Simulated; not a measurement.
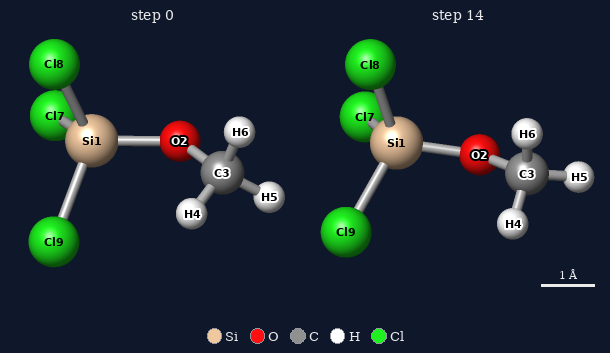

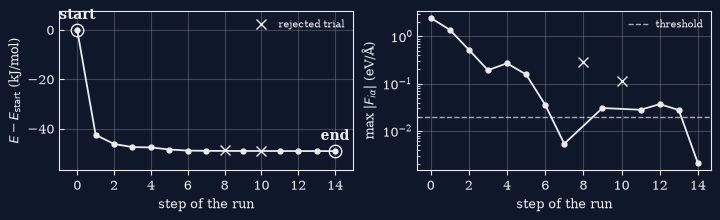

First and last geometry of a relaxation of CH₃Cl₃OSi, with the history of the run. The picture is a ball-and-stick view, seen at a tilt.

The run prepares the start of a later molecular dynamics calculation, from a guessed geometry.

The calculation used RHF/6-31G* in the program. Settings: no spin polarisation; force threshold 0.02 eV/Å; at most 40 steps.

### Did the run converge, and what did it change?

It converged. Over 12 accepted moves (14 points after the start) the energy falls by 49.0 kJ/mol. Largest force component: 2.5 eV/Å at the start, 0.0021 eV/Å at the end. The line search rejected the trial steps at points 8, 10 of the run, counted from 0. The forces were under the threshold at step 7 (counted from 0), but the run went on from there. The atom that moves furthest after the best rigid fit is H5 (0.39 Å). By element the largest moves are H 0.39 Å, Cl 0.31 Å, O 0.28 Å, Si 0.04 Å, C 0.02 Å. Near-neighbour distances that change, for instance: Si1–Cl7 2.130 → 2.026 Å, Si1–Cl8 2.128 → 2.041 Å, Si1–O2 1.680 → 1.599 Å, C3–H4 1.110 → 1.082 Å. Among the angles between lasting bonds that change: Si1–O2–C3 125.0° → 130.6°, O2–C3–H5 109.5° → 107.2°. Among other motions, groups turn about O2–C3 by about 35°.

Limits of the set-up: Hartree-Fock leaves out electron correlation.

Timing: the run behind this (9 atoms in its input) took 50 s on 2 threads of Intel Xeon Platinum 8259CL (Skylake/Cascade Lake), with a peak memory of 0.28 GiB. Launch command: `dft run input.yaml --threads 2 --pin off --max-ram 3072MiB --backend cpu --events-out ev --progress --plain --runs-dir out`. The host was shared, and the program was a development build.
